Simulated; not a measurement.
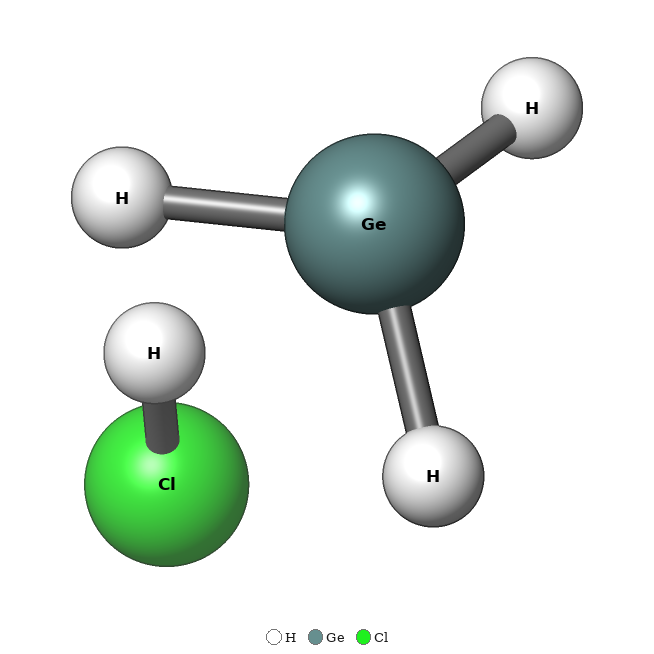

Simulated data, not a measurement (program: the program).

Ball-and-stick drawing of a structure.

State: neutral, doublet. Geometry: start.

What is the molecular formula?

Answer. ClGeH₄, 6 atoms: 1 chlorine, 1 germanium and 4 hydrogen. Judged by distances it falls into 2 fragments: HCl, GeH3.

How many bonds of each kind are drawn?

Answer. 3 Ge–H, 1 Cl–H. Sticks follow a distance rule.

Timing: the PBE0-D4/def2-SVP run behind this (6 atoms in its input) took 10 s of wall time on 4 threads of AMD EPYC 9R45. The host was shared, so the time is rough. The program was a development build.
